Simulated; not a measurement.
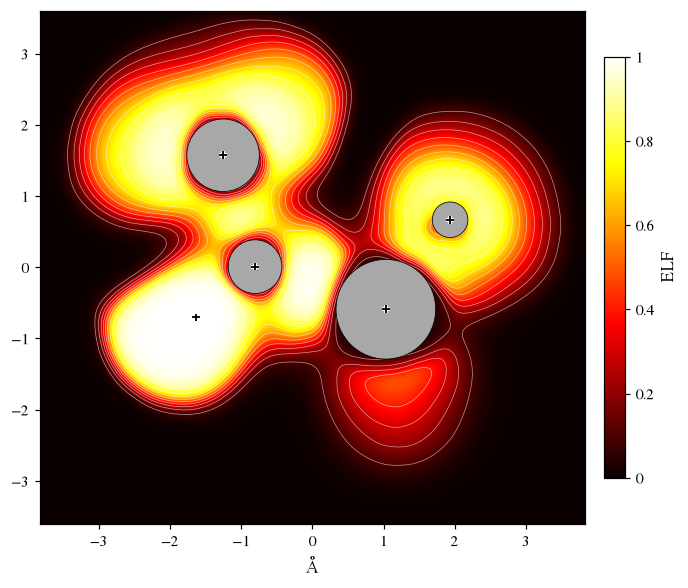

The ELF on a plane through atoms (crosses mark nuclei in the plane; grey discs cover the cores).

Method: isolated molecule in a Gaussian basis; Kohn-Sham density functional theory, functional PBE0.

Candidates:
A. BNSiZn (SMILES [B]1=N[Si][Zn]1)
B. CHCl2F2Si (SMILES F[Si](F)(Cl)[CH+]Cl) (charge +1)
C. ClFGeH3Sn (SMILES [F][GeH2][SnH][Cl]) (doublet)

### Which system is this?

Candidate B: CHCl2F2Si on the plane of atoms Cl2, C1 and H7, which holds C, Cl, F, Si and H. Si–F (1.57 Å): the ELF peaks at about 0.85 in the valence shell of F, 0.6 Å from its nucleus, and is about 0.35 at the midpoint. C–Cl (1.63 Å): the ELF peaks at about 0.90 between the atoms, as expected for localised, covalent bonding.

Cost: 3 timed runs behind this (inputs of 4 to 7 atoms) needed 11 to 24 s of wall time each, on 1 to 2 threads of Arm Neoverse V2. The hosts were shared, and the program was a development build.
